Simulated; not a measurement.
# TiH$_{2}$Cl$_{2}$O$_{2}$: molecular dynamics (part 1 of 6)

- system: TiH$_{2}$Cl$_{2}$O$_{2}$
- method: RKS PBE-D4/def2-SVP

It belongs to a series of runs on one base structure; here: dynamics from the start.

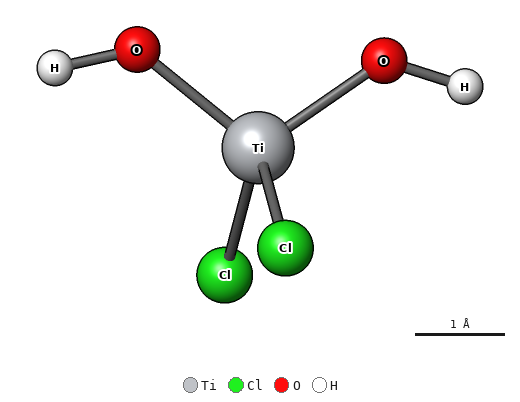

*The starting structure (ball-and-stick view, seen at a tilt). Sticks mark near contacts.*

Bond lengths as drawn: Cl–Ti 2.21 Å, H–O 0.98 Å and O–Ti 1.77 to 1.78 Å.

### Input
```yaml
crystal:
  periodic: [false, false, false]
  atoms:
    - { symbol: Ti, position_ang: [-0.056409, -0.106622, -0.090383] }
    - { symbol: Cl, position_ang: [-0.04078, -0.035053, 2.11763] }
    - { symbol: O, position_ang: [1.603854, -0.099909, -0.718552] }
    - { symbol: H, position_ang: [2.318746, -0.742096, -0.551097] }
    - { symbol: O, position_ang: [-0.868812, 1.327164, -0.749514] }
    - { symbol: H, position_ang: [-1.789887, 1.62007, -0.617635] }
    - { symbol: Cl, position_ang: [-1.111913, -1.946853, -0.706149] }
basis:
  gaussian: { orbitals: def2-SVP }
hamiltonian:
  xc: pbe
  dispersion: d4
md:
  timestep: 0.5
  n_steps: 500
  ensemble: nvt_langevin
  temperature: 300.0
  initial_velocities: maxwell_boltzmann
  seed: 967226
  friction: 0.01
```

Run on 4 threads of Intel Xeon (Sapphire Rapids), 32 GiB of memory available, shared host.

Run as:
```bash
dft run input.yaml --threads 4 --pin off --max-ram 5120MiB --backend cpu --events-out ev --progress --plain --runs-dir out
```

### What the program printed
```
Engine: dft, x86_64-unknown-linux-gnu
Functional definition: PBE
  parameter kappa = 0.804
  parameter beta = 0.06672455060314922
  exchange = pbe_x(kappa = kappa, mu = beta*pi^2/3)
  correlation = pbe_c(beta = beta)
1172 factors; their error is unknown
mean field evaluation 1: about -52247.8869 eV, gradient 8.2e1 eV
mean field evaluation 2: about -51844.9839 eV, gradient 4.2e2 eV
mean field evaluation 4: about -52231.9400 eV, gradient 1.2e2 eV
mean field evaluation 8: about -52259.9909 eV, gradient 5.8e-3 eV
mean field -52259.94483305 eV, -1920.5175495518 hartree, gradient 1.6e-5 eV, S^2 0.000000; 0 other end points of the search recorded, 0 dependent functions left out
the calculation of the forces begins
reference -52259.94494012 eV, -1920.5175534865 hartree; 37, 37 occupied and 68, 68 virtual orbitals, 1172 factors
md step     0: t =     0.00 fs  T =   257.1 K  F+E_penalty+E_count = -52260.14751443 eV  E_kin = 0.232668 eV  (51 SCF iters)
these checks for a lower state are left out or cut short: starts, cluster_reference, orbital_swaps, neighbouring_geometries, increment
1172 factors; their error is unknown
mean field evaluation 16: about -52259.9442 eV, gradient 6.1e-2 eV
mean field -52259.94416377 eV, -1920.5175249562 hartree, gradient 1.7e-5 eV, S^2 0.000000; 0 other end points of the search recorded, 0 dependent functions left out
the calculation of the forces begins
reference -52259.94427088 eV, -1920.5175288924 hartree; 37, 37 occupied and 68, 68 virtual orbitals, 1172 factors
md step     1: t =     0.50 fs  T =   260.1 K  F+E_penalty+E_count = -52260.14677444 eV  E_kin = 0.235322 eV  (31 SCF iters)
[... from here on the SCF iterations and repeated set-up lines of each step are left out, up to the last step ...]
md step     2: t =     1.00 fs  T =   262.9 K  F+E_penalty+E_count = -52260.14496977 eV  E_kin = 0.237921 eV  (31 SCF iters)
md step     3: t =     1.50 fs  T =   265.6 K  F+E_penalty+E_count = -52260.14293717 eV  E_kin = 0.240317 eV  (32 SCF iters)
md step     4: t =     2.00 fs  T =   282.2 K  F+E_penalty+E_count = -52260.14131936 eV  E_kin = 0.255343 eV  (31 SCF iters)
md step     5: t =     2.50 fs  T =   267.0 K  F+E_penalty+E_count = -52260.13978035 eV  E_kin = 0.241619 eV  (32 SCF iters)
md step     6: t =     3.00 fs  T =   281.7 K  F+E_penalty+E_count = -52260.13759982 eV  E_kin = 0.254867 eV  (32 SCF iters)
md step     7: t =     3.50 fs  T =   293.9 K  F+E_penalty+E_count = -52260.13444832 eV  E_kin = 0.265941 eV  (32 SCF iters)
md step     8: t =     4.00 fs  T =   298.8 K  F+E_penalty+E_count = -52260.13023464 eV  E_kin = 0.270342 eV  (32 SCF iters)
md step     9: t =     4.50 fs  T =   300.5 K  F+E_penalty+E_count = -52260.12505524 eV  E_kin = 0.271888 eV  (33 SCF iters)
md step    10: t =     5.00 fs  T =   285.6 K  F+E_penalty+E_count = -52260.11972589 eV  E_kin = 0.258405 eV  (33 SCF iters)
md step    11: t =     5.50 fs  T =   281.6 K  F+E_penalty+E_count = -52260.11524786 eV  E_kin = 0.254822 eV  (32 SCF iters)
md step    12: t =     6.00 fs  T =   270.3 K  F+E_penalty+E_count = -52260.11163417 eV  E_kin = 0.244618 eV  (32 SCF iters)
md step    13: t =     6.50 fs  T =   257.6 K  F+E_penalty+E_count = -52260.10862405 eV  E_kin = 0.233079 eV  (31 SCF iters)
md step    14: t =     7.00 fs  T =   255.4 K  F+E_penalty+E_count = -52260.10590269 eV  E_kin = 0.231124 eV  (31 SCF iters)
md step    15: t =     7.50 fs  T =   248.5 K  F+E_penalty+E_count = -52260.10331290 eV  E_kin = 0.224850 eV  (31 SCF iters)
md step    16: t =     8.00 fs  T =   251.2 K  F+E_penalty+E_count = -52260.10083114 eV  E_kin = 0.227319 eV  (32 SCF iters)
md step    17: t =     8.50 fs  T =   242.5 K  F+E_penalty+E_count = -52260.09772655 eV  E_kin = 0.219459 eV  (31 SCF iters)
md step    18: t =     9.00 fs  T =   229.8 K  F+E_penalty+E_count = -52260.09367790 eV  E_kin = 0.207970 eV  (31 SCF iters)
md step    19: t =     9.50 fs  T =   213.7 K  F+E_penalty+E_count = -52260.08924752 eV  E_kin = 0.193348 eV  (32 SCF iters)
md step    20: t =    10.00 fs  T =   211.1 K  F+E_penalty+E_count = -52260.08509653 eV  E_kin = 0.190967 eV  (32 SCF iters)
md step    21: t =    10.50 fs  T =   227.1 K  F+E_penalty+E_count = -52260.08248637 eV  E_kin = 0.205446 eV  (32 SCF iters)
md step    22: t =    11.00 fs  T =   228.3 K  F+E_penalty+E_count = -52260.08211733 eV  E_kin = 0.206529 eV  (32 SCF iters)
md step    23: t =    11.50 fs  T =   241.2 K  F+E_penalty+E_count = -52260.08234352 eV  E_kin = 0.218269 eV  (32 SCF iters)
md step    24: t =    12.00 fs  T =   249.0 K  F+E_penalty+E_count = -52260.08230685 eV  E_kin = 0.225305 eV  (32 SCF iters)
md step    25: t =    12.50 fs  T =   267.7 K  F+E_penalty+E_count = -52260.08141073 eV  E_kin = 0.242231 eV  (32 SCF iters)
md step    26: t =    13.00 fs  T =   269.9 K  F+E_penalty+E_count = -52260.07772686 eV  E_kin = 0.244195 eV  (32 SCF iters)
md step    27: t =    13.50 fs  T =   278.2 K  F+E_penalty+E_count = -52260.07151928 eV  E_kin = 0.251761 eV  (32 SCF iters)
md step    28: t =    14.00 fs  T =   277.2 K  F+E_penalty+E_count = -52260.06526207 eV  E_kin = 0.250856 eV  (32 SCF iters)
md step    29: t =    14.50 fs  T =   258.6 K  F+E_penalty+E_count = -52260.06161100 eV  E_kin = 0.233969 eV  (32 SCF iters)
md step    30: t =    15.00 fs  T =   235.9 K  F+E_penalty+E_count = -52260.06229776 eV  E_kin = 0.213448 eV  (32 SCF iters)
md step    31: t =    15.50 fs  T =   223.5 K  F+E_penalty+E_count = -52260.06656681 eV  E_kin = 0.202185 eV  (23 SCF iters)
md step    32: t =    16.00 fs  T =   240.8 K  F+E_penalty+E_count = -52260.07115292 eV  E_kin = 0.217885 eV  (32 SCF iters)
md step    33: t =    16.50 fs  T =   235.4 K  F+E_penalty+E_count = -52260.07302669 eV  E_kin = 0.212972 eV  (32 SCF iters)
md step    34: t =    17.00 fs  T =   212.6 K  F+E_penalty+E_count = -52260.07197554 eV  E_kin = 0.192393 eV  (32 SCF iters)
md step    35: t =    17.50 fs  T =   219.8 K  F+E_penalty+E_count = -52260.06970512 eV  E_kin = 0.198897 eV  (32 SCF iters)
md step    36: t =    18.00 fs  T =   210.0 K  F+E_penalty+E_count = -52260.06689210 eV  E_kin = 0.190007 eV  (32 SCF iters)
md step    37: t =    18.50 fs  T =   219.2 K  F+E_penalty+E_count = -52260.06414850 eV  E_kin = 0.198309 eV  (32 SCF iters)
md step    38: t =    19.00 fs  T =   231.4 K  F+E_penalty+E_count = -52260.06252280 eV  E_kin = 0.209377 eV  (32 SCF iters)
md step    39: t =    19.50 fs  T =   220.4 K  F+E_penalty+E_count = -52260.06225684 eV  E_kin = 0.199467 eV  (32 SCF iters)
md step    40: t =    20.00 fs  T =   213.6 K  F+E_penalty+E_count = -52260.06272348 eV  E_kin = 0.193294 eV  (32 SCF iters)
md step    41: t =    20.50 fs  T =   200.2 K  F+E_penalty+E_count = -52260.06327097 eV  E_kin = 0.181109 eV  (32 SCF iters)
md step    42: t =    21.00 fs  T =   204.4 K  F+E_penalty+E_count = -52260.06471936 eV  E_kin = 0.184918 eV  (32 SCF iters)
md step    43: t =    21.50 fs  T =   204.3 K  F+E_penalty+E_count = -52260.06589095 eV  E_kin = 0.184839 eV  (32 SCF iters)
md step    44: t =    22.00 fs  T =   192.6 K  F+E_penalty+E_count = -52260.06466876 eV  E_kin = 0.174237 eV  (32 SCF iters)
md step    45: t =    22.50 fs  T =   209.6 K  F+E_penalty+E_count = -52260.06060748 eV  E_kin = 0.189610 eV  (31 SCF iters)
md step    46: t =    23.00 fs  T =   211.9 K  F+E_penalty+E_count = -52260.05500582 eV  E_kin = 0.191755 eV  (23 SCF iters)
md step    47: t =    23.50 fs  T =   196.1 K  F+E_penalty+E_count = -52260.05041007 eV  E_kin = 0.177416 eV  (31 SCF iters)
md step    48: t =    24.00 fs  T =   191.4 K  F+E_penalty+E_count = -52260.04908138 eV  E_kin = 0.173162 eV  (31 SCF iters)
md step    49: t =    24.50 fs  T =   190.7 K  F+E_penalty+E_count = -52260.05009318 eV  E_kin = 0.172567 eV  (31 SCF iters)
md step    50: t =    25.00 fs  T =   173.2 K  F+E_penalty+E_count = -52260.05192004 eV  E_kin = 0.156706 eV  (31 SCF iters)
md step    51: t =    25.50 fs  T =   159.5 K  F+E_penalty+E_count = -52260.05374963 eV  E_kin = 0.144330 eV  (31 SCF iters)
md step    52: t =    26.00 fs  T =   170.1 K  F+E_penalty+E_count = -52260.05518770 eV  E_kin = 0.153900 eV  (31 SCF iters)
md step    53: t =    26.50 fs  T =   202.3 K  F+E_penalty+E_count = -52260.05681936 eV  E_kin = 0.183058 eV  (31 SCF iters)
md step    54: t =    27.00 fs  T =   210.3 K  F+E_penalty+E_count = -52260.05733066 eV  E_kin = 0.190315 eV  (31 SCF iters)
md step    55: t =    27.50 fs  T =   199.4 K  F+E_penalty+E_count = -52260.05514799 eV  E_kin = 0.180414 eV  (32 SCF iters)
md step    56: t =    28.00 fs  T =   192.0 K  F+E_penalty+E_count = -52260.05117358 eV  E_kin = 0.173736 eV  (32 SCF iters)
md step    57: t =    28.50 fs  T =   194.8 K  F+E_penalty+E_count = -52260.04731366 eV  E_kin = 0.176292 eV  (33 SCF iters)
md step    58: t =    29.00 fs  T =   189.6 K  F+E_penalty+E_count = -52260.04405523 eV  E_kin = 0.171587 eV  (32 SCF iters)
md step    59: t =    29.50 fs  T =   207.2 K  F+E_penalty+E_count = -52260.04197818 eV  E_kin = 0.187471 eV  (32 SCF iters)
md step    60: t =    30.00 fs  T =   198.7 K  F+E_penalty+E_count = -52260.04291913 eV  E_kin = 0.179792 eV  (32 SCF iters)
md step    61: t =    30.50 fs  T =   207.5 K  F+E_penalty+E_count = -52260.04671292 eV  E_kin = 0.187712 eV  (23 SCF iters)
md step    62: t =    31.00 fs  T =   221.2 K  F+E_penalty+E_count = -52260.05253792 eV  E_kin = 0.200154 eV  (33 SCF iters)
md step    63: t =    31.50 fs  T =   236.6 K  F+E_penalty+E_count = -52260.05873275 eV  E_kin = 0.214090 eV  (33 SCF iters)
md step    64: t =    32.00 fs  T =   251.6 K  F+E_penalty+E_count = -52260.06165127 eV  E_kin = 0.227657 eV  (32 SCF iters)
md step    65: t =    32.50 fs  T =   256.1 K  F+E_penalty+E_count = -52260.05901733 eV  E_kin = 0.231705 eV  (32 SCF iters)
md step    66: t =    33.00 fs  T =   237.4 K  F+E_penalty+E_count = -52260.05190156 eV  E_kin = 0.214845 eV  (33 SCF iters)
md step    67: t =    33.50 fs  T =   221.8 K  F+E_penalty+E_count = -52260.04396314 eV  E_kin = 0.200727 eV  (33 SCF iters)
md step    68: t =    34.00 fs  T =   218.1 K  F+E_penalty+E_count = -52260.04157979 eV  E_kin = 0.197374 eV  (32 SCF iters)
md step    69: t =    34.50 fs  T =   212.1 K  F+E_penalty+E_count = -52260.04650415 eV  E_kin = 0.191899 eV  (33 SCF iters)
md step    70: t =    35.00 fs  T =   219.8 K  F+E_penalty+E_count = -52260.05502578 eV  E_kin = 0.198843 eV  (32 SCF iters)
md step    71: t =    35.50 fs  T =   237.0 K  F+E_penalty+E_count = -52260.06375417 eV  E_kin = 0.214422 eV  (32 SCF iters)
md step    72: t =    36.00 fs  T =   252.0 K  F+E_penalty+E_count = -52260.06864373 eV  E_kin = 0.228054 eV  (32 SCF iters)
md step    73: t =    36.50 fs  T =   244.7 K  F+E_penalty+E_count = -52260.06751600 eV  E_kin = 0.221413 eV  (32 SCF iters)
md step    74: t =    37.00 fs  T =   245.9 K  F+E_penalty+E_count = -52260.06226569 eV  E_kin = 0.222530 eV  (32 SCF iters)
md step    75: t =    37.50 fs  T =   248.3 K  F+E_penalty+E_count = -52260.05671726 eV  E_kin = 0.224639 eV  (32 SCF iters)
md step    76: t =    38.00 fs  T =   250.8 K  F+E_penalty+E_count = -52260.05339769 eV  E_kin = 0.226965 eV  (23 SCF iters)
md step    77: t =    38.50 fs  T =   246.9 K  F+E_penalty+E_count = -52260.05370851 eV  E_kin = 0.223427 eV  (32 SCF iters)
md step    78: t =    39.00 fs  T =   285.9 K  F+E_penalty+E_count = -52260.05860071 eV  E_kin = 0.258674 eV  (32 SCF iters)
md step    79: t =    39.50 fs  T =   300.4 K  F+E_penalty+E_count = -52260.06643077 eV  E_kin = 0.271765 eV  (32 SCF iters)
md step    80: t =    40.00 fs  T =   303.3 K  F+E_penalty+E_count = -52260.07334535 eV  E_kin = 0.274425 eV  (32 SCF iters)
md step    81: t =    40.50 fs  T =   312.7 K  F+E_penalty+E_count = -52260.07638285 eV  E_kin = 0.282899 eV  (32 SCF iters)
md step    82: t =    41.00 fs  T =   303.2 K  F+E_penalty+E_count = -52260.07512856 eV  E_kin = 0.274310 eV  (32 SCF iters)
md step    83: t =    41.50 fs  T =   302.0 K  F+E_penalty+E_count = -52260.07047905 eV  E_kin = 0.273298 eV  (32 SCF iters)
md step    84: t =    42.00 fs  T =   304.1 K  F+E_penalty+E_count = -52260.06472475 eV  E_kin = 0.275111 eV  (32 SCF iters)
md step    85: t =    42.50 fs  T =   306.5 K  F+E_penalty+E_count = -52260.06076069 eV  E_kin = 0.277367 eV  (32 SCF iters)
md step    86: t =    43.00 fs  T =   314.9 K  F+E_penalty+E_count = -52260.06022215 eV  E_kin = 0.284955 eV  (32 SCF iters)
md step    87: t =    43.50 fs  T =   307.4 K  F+E_penalty+E_count = -52260.06283401 eV  E_kin = 0.278154 eV  (32 SCF iters)
md step    88: t =    44.00 fs  T =   303.6 K  F+E_penalty+E_count = -52260.06682891 eV  E_kin = 0.274703 eV  (32 SCF iters)
md step    89: t =    44.50 fs  T =   291.6 K  F+E_penalty+E_count = -52260.06895300 eV  E_kin = 0.263801 eV  (32 SCF iters)
md step    90: t =    45.00 fs  T =   291.1 K  F+E_penalty+E_count = -52260.06765178 eV  E_kin = 0.263419 eV  (32 SCF iters)
md step    91: t =    45.50 fs  T =   300.3 K  F+E_penalty+E_count = -52260.06230068 eV  E_kin = 0.271741 eV  (23 SCF iters)
md step    92: t =    46.00 fs  T =   290.6 K  F+E_penalty+E_count = -52260.05490350 eV  E_kin = 0.262921 eV  (32 SCF iters)
md step    93: t =    46.50 fs  T =   278.7 K  F+E_penalty+E_count = -52260.04787612 eV  E_kin = 0.252195 eV  (33 SCF iters)
md step    94: t =    47.00 fs  T =   294.1 K  F+E_penalty+E_count = -52260.04304909 eV  E_kin = 0.266137 eV  (33 SCF iters)
md step    95: t =    47.50 fs  T =   275.5 K  F+E_penalty+E_count = -52260.04074519 eV  E_kin = 0.249259 eV  (33 SCF iters)
md step    96: t =    48.00 fs  T =   280.0 K  F+E_penalty+E_count = -52260.04063563 eV  E_kin = 0.253363 eV  (33 SCF iters)
md step    97: t =    48.50 fs  T =   278.5 K  F+E_penalty+E_count = -52260.04236716 eV  E_kin = 0.251983 eV  (33 SCF iters)
md step    98: t =    49.00 fs  T =   303.8 K  F+E_penalty+E_count = -52260.04329245 eV  E_kin = 0.274878 eV  (33 SCF iters)
md step    99: t =    49.50 fs  T =   308.1 K  F+E_penalty+E_count = -52260.04116019 eV  E_kin = 0.278768 eV  (33 SCF iters)
md step   100: t =    50.00 fs  T =   286.8 K  F+E_penalty+E_count = -52260.03538687 eV  E_kin = 0.259524 eV  (33 SCF iters)
md step   101: t =    50.50 fs  T =   245.0 K  F+E_penalty+E_count = -52260.02728275 eV  E_kin = 0.221654 eV  (33 SCF iters)
md step   102: t =    51.00 fs  T =   243.1 K  F+E_penalty+E_count = -52260.01858329 eV  E_kin = 0.219972 eV  (33 SCF iters)
md step   103: t =    51.50 fs  T =   257.2 K  F+E_penalty+E_count = -52260.01082792 eV  E_kin = 0.232726 eV  (33 SCF iters)
md step   104: t =    52.00 fs  T =   245.9 K  F+E_penalty+E_count = -52260.00675113 eV  E_kin = 0.222507 eV  (33 SCF iters)
md step   105: t =    52.50 fs  T =   254.2 K  F+E_penalty+E_count = -52260.00752017 eV  E_kin = 0.229971 eV  (31 SCF iters)
md step   106: t =    53.00 fs  T =   261.7 K  F+E_penalty+E_count = -52260.01262117 eV  E_kin = 0.236833 eV  (33 SCF iters)
md step   107: t =    53.50 fs  T =   287.5 K  F+E_penalty+E_count = -52260.01766614 eV  E_kin = 0.260152 eV  (33 SCF iters)
md step   108: t =    54.00 fs  T =   288.5 K  F+E_penalty+E_count = -52260.01707600 eV  E_kin = 0.261035 eV  (33 SCF iters)
md step   109: t =    54.50 fs  T =   279.5 K  F+E_penalty+E_count = -52260.01054606 eV  E_kin = 0.252856 eV  (33 SCF iters)
md step   110: t =    55.00 fs  T =   263.7 K  F+E_penalty+E_count = -52260.00110514 eV  E_kin = 0.238589 eV  (33 SCF iters)
md step   111: t =    55.50 fs  T =   245.2 K  F+E_penalty+E_count = -52259.99200949 eV  E_kin = 0.221833 eV  (33 SCF iters)
md step   112: t =    56.00 fs  T =   246.8 K  F+E_penalty+E_count = -52259.98641876 eV  E_kin = 0.223276 eV  (33 SCF iters)
md step   113: t =    56.50 fs  T =   248.1 K  F+E_penalty+E_count = -52259.98627147 eV  E_kin = 0.224459 eV  (33 SCF iters)
md step   114: t =    57.00 fs  T =   242.7 K  F+E_penalty+E_count = -52259.99023338 eV  E_kin = 0.219631 eV  (33 SCF iters)
md step   115: t =    57.50 fs  T =   248.7 K  F+E_penalty+E_count = -52259.99743187 eV  E_kin = 0.225017 eV  (33 SCF iters)
md step   116: t =    58.00 fs  T =   258.4 K  F+E_penalty+E_count = -52260.00588222 eV  E_kin = 0.233845 eV  (32 SCF iters)
md step   117: t =    58.50 fs  T =   278.3 K  F+E_penalty+E_count = -52260.01318976 eV  E_kin = 0.251832 eV  (32 SCF iters)
md step   118: t =    59.00 fs  T =   298.2 K  F+E_penalty+E_count = -52260.01839684 eV  E_kin = 0.269823 eV  (32 SCF iters)
md step   119: t =    59.50 fs  T =   296.2 K  F+E_penalty+E_count = -52260.02007496 eV  E_kin = 0.267980 eV  (32 SCF iters)
md step   120: t =    60.00 fs  T =   288.4 K  F+E_penalty+E_count = -52260.01805847 eV  E_kin = 0.260966 eV  (32 SCF iters)
md step   121: t =    60.50 fs  T =   259.3 K  F+E_penalty+E_count = -52260.01360267 eV  E_kin = 0.234614 eV  (32 SCF iters)
md step   122: t =    61.00 fs  T =   256.6 K  F+E_penalty+E_count = -52260.00902336 eV  E_kin = 0.232210 eV  (32 SCF iters)
md step   123: t =    61.50 fs  T =   265.6 K  F+E_penalty+E_count = -52260.00778784 eV  E_kin = 0.240348 eV  (32 SCF iters)
md step   124: t =    62.00 fs  T =   268.0 K  F+E_penalty+E_count = -52260.01072613 eV  E_kin = 0.242529 eV  (32 SCF iters)
md step   125: t =    62.50 fs  T =   265.7 K  F+E_penalty+E_count = -52260.01526258 eV  E_kin = 0.240417 eV  (31 SCF iters)
md step   126: t =    63.00 fs  T =   291.2 K  F+E_penalty+E_count = -52260.01913203 eV  E_kin = 0.263450 eV  (32 SCF iters)
md step   127: t =    63.50 fs  T =   292.2 K  F+E_penalty+E_count = -52260.02022721 eV  E_kin = 0.264381 eV  (32 SCF iters)
md step   128: t =    64.00 fs  T =   286.0 K  F+E_penalty+E_count = -52260.01810903 eV  E_kin = 0.258787 eV  (32 SCF iters)
md step   129: t =    64.50 fs  T =   293.8 K  F+E_penalty+E_count = -52260.01348423 eV  E_kin = 0.265820 eV  (32 SCF iters)
md step   130: t =    65.00 fs  T =   290.5 K  F+E_penalty+E_count = -52260.00737302 eV  E_kin = 0.262830 eV  (32 SCF iters)
md step   131: t =    65.50 fs  T =   269.5 K  F+E_penalty+E_count = -52260.00189720 eV  E_kin = 0.243866 eV  (32 SCF iters)
md step   132: t =    66.00 fs  T =   248.6 K  F+E_penalty+E_count = -52259.99921460 eV  E_kin = 0.224898 eV  (32 SCF iters)
md step   133: t =    66.50 fs  T =   278.8 K  F+E_penalty+E_count = -52259.99911697 eV  E_kin = 0.252269 eV  (32 SCF iters)
md step   134: t =    67.00 fs  T =   277.4 K  F+E_penalty+E_count = -52259.99981638 eV  E_kin = 0.250958 eV  (32 SCF iters)
md step   135: t =    67.50 fs  T =   279.9 K  F+E_penalty+E_count = -52259.99985937 eV  E_kin = 0.253263 eV  (32 SCF iters)
md step   136: t =    68.00 fs  T =   286.7 K  F+E_penalty+E_count = -52259.99843502 eV  E_kin = 0.259387 eV  (32 SCF iters)
md step   137: t =    68.50 fs  T =   289.9 K  F+E_penalty+E_count = -52259.99472671 eV  E_kin = 0.262310 eV  (32 SCF iters)
md step   138: t =    69.00 fs  T =   273.1 K  F+E_penalty+E_count = -52259.98912705 eV  E_kin = 0.247078 eV  (32 SCF iters)
md step   139: t =    69.50 fs  T =   266.7 K  F+E_penalty+E_count = -52259.98186784 eV  E_kin = 0.241300 eV  (32 SCF iters)
md step   140: t =    70.00 fs  T =   262.7 K  F+E_penalty+E_count = -52259.97393906 eV  E_kin = 0.237709 eV  (32 SCF iters)
md step   141: t =    70.50 fs  T =   244.8 K  F+E_penalty+E_count = -52259.96818076 eV  E_kin = 0.221491 eV  (33 SCF iters)
md step   142: t =    71.00 fs  T =   237.3 K  F+E_penalty+E_count = -52259.96717868 eV  E_kin = 0.214698 eV  (32 SCF iters)
md step   143: t =    71.50 fs  T =   234.7 K  F+E_penalty+E_count = -52259.96940692 eV  E_kin = 0.212377 eV  (32 SCF iters)
md step   144: t =    72.00 fs  T =   239.8 K  F+E_penalty+E_count = -52259.97142319 eV  E_kin = 0.216931 eV  (32 SCF iters)
md step   145: t =    72.50 fs  T =   253.3 K  F+E_penalty+E_count = -52259.97104492 eV  E_kin = 0.229152 eV  (30 SCF iters)
md step   146: t =    73.00 fs  T =   261.4 K  F+E_penalty+E_count = -52259.96697678 eV  E_kin = 0.236558 eV  (32 SCF iters)
md step   147: t =    73.50 fs  T =   274.3 K  F+E_penalty+E_count = -52259.95901857 eV  E_kin = 0.248196 eV  (32 SCF iters)
md step   148: t =    74.00 fs  T =   250.9 K  F+E_penalty+E_count = -52259.94936583 eV  E_kin = 0.227021 eV  (32 SCF iters)
md step   149: t =    74.50 fs  T =   259.2 K  F+E_penalty+E_count = -52259.94104229 eV  E_kin = 0.234533 eV  (32 SCF iters)
md step   150: t =    75.00 fs  T =   246.7 K  F+E_penalty+E_count = -52259.93597425 eV  E_kin = 0.223264 eV  (32 SCF iters)
md step   151: t =    75.50 fs  T =   263.1 K  F+E_penalty+E_count = -52259.93568406 eV  E_kin = 0.238061 eV  (33 SCF iters)
md step   152: t =    76.00 fs  T =   263.3 K  F+E_penalty+E_count = -52259.93939991 eV  E_kin = 0.238280 eV  (33 SCF iters)
```

Time and hardware: the PBE-D4/def2-SVP dynamics run behind this (7 atoms in its input) took 12 min of wall time on 4 threads of Intel Xeon Platinum 8488C (Sapphire Rapids). The machine was shared, and the program was a development build.
